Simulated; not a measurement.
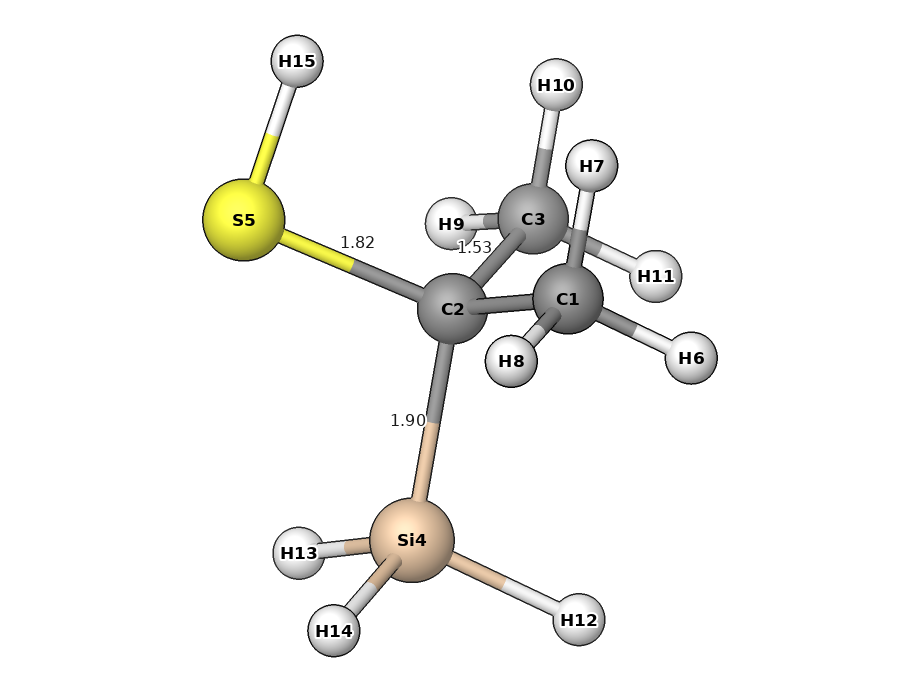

Bond lengths are marked in Å; every bond is drawn as one stick. The computed structure is the end point of a PBE0-D4/def2-TZVP optimisation. No frequency run is at hand to confirm it as a minimum.

### Assign a bond order to each marked bond.

C2–C3 single; C2–Si4 single; C2–S5 single.

### Write the SMILES.

CC(C)([SiH3])S

Run time: the PBE0-D4/def2-TZVP relaxation behind this took 15 s of wall time on one NVIDIA H100 GPU, with 2 threads of AMD EPYC 7R13. Shared host and GPU; development build.
